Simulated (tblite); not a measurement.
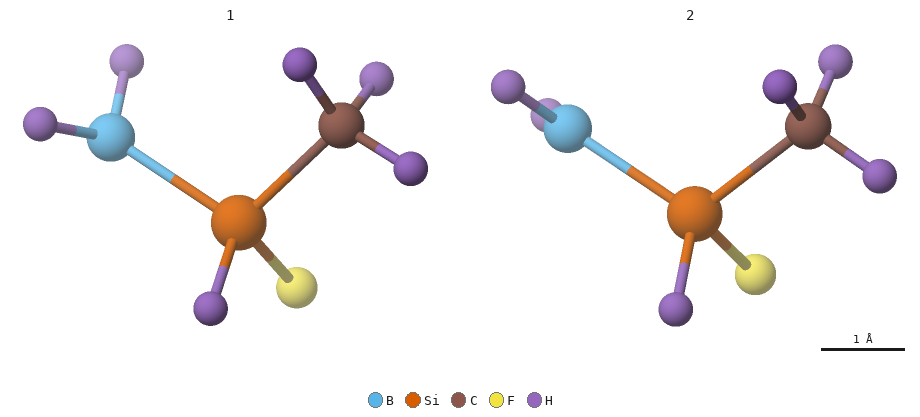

Two geometries of CH6BFSi, drawn at one scale. One is the start of a relaxation, the other its converged end. The picture is a ball-and-stick view, seen at a tilt.

The calculation used GFN2-xTB geometry optimisation, gas phase in tblite 0.8.0. 

**Which of the two is the end point?**

Structure 2 is the relaxed one. An H atom moves most after the best rigid fit: 0.91 Å. Largest moves by element: H 0.91 Å, F 0.18 Å, Si 0.12 Å, C 0.12 Å, B 0.11 Å. Among the contacts that change: F–Si 1.690 → 1.634 Å, C–Si 1.862 → 1.909 Å, C–H 1.112 → 1.086 Å, B–H 1.193 → 1.169 Å. Among the angles between lasting bonds that change: F–Si–H 106.7° → 100.2°, B–Si–H 112.5° → 118.6°, B–Si–C 108.0° → 113.6°. After 71 geometry steps the energy has fallen by 0.344 eV.

Cost: the GFN2-xTB geometry optimisation behind this (10 atoms in its input) took 0.26 s on one thread of Arm Neoverse V1, with a peak memory of 0.17 GiB. The host was shared with other jobs.
